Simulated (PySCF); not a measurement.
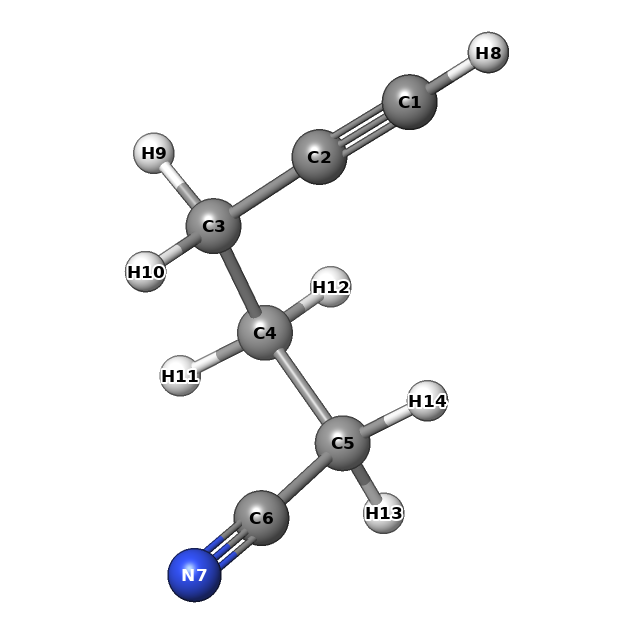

The computed structure is the end point of a PBE0-D3(BJ)/def2-SVP optimisation. No frequency run is at hand to confirm it as a minimum. Level of theory: PBE/pcJ-1 indirect spin-spin coupling, non-relativistic, gas phase (PySCF 2.14.0). Isotopes: 13C, 1H, 15N.

Give the spin–spin coupling constants of these pairs, with the number of bonds between them: C6/N7, C5/N7, N7/H13, N7/H14.

```tsv
pair	bonds apart	J (Hz)
C6, N7	1	−10.7
C5, N7	2	4.2
N7, H13	3	−1.0
N7, H14	3	−1.0
```

Cost: the PBE/pcJ-1 indirect spin-spin coupling run behind this (14 atoms in its input) took 39 s (wall time) on one thread (processor not recorded).
